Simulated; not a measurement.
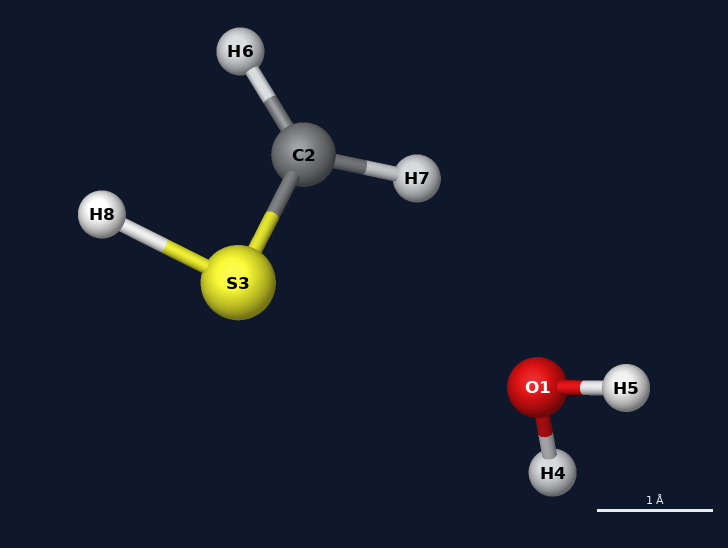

The atoms are numbered. The species has charge +1 and is a spin singlet. Computed geometry: PBE0-D4/def2-TZVP optimisation. No frequency run is at hand to confirm it as a minimum.

Give the bond lengths.

| bond | length (Å) |
| --- | --- |
| O1–H4 | 0.962 |
| O1–H5 | 0.962 |
| C2–S3 | 1.610 |
| C2–H6 | 1.086 |
| C2–H7 | 1.089 |
| S3–H8 | 1.357 |

Time and hardware: the PBE0-D4/def2-TZVP run behind this (8 atoms in its input) took 85 s on 2 threads of Arm Neoverse V1. The host was shared, so the time is rough. The program was a development build.
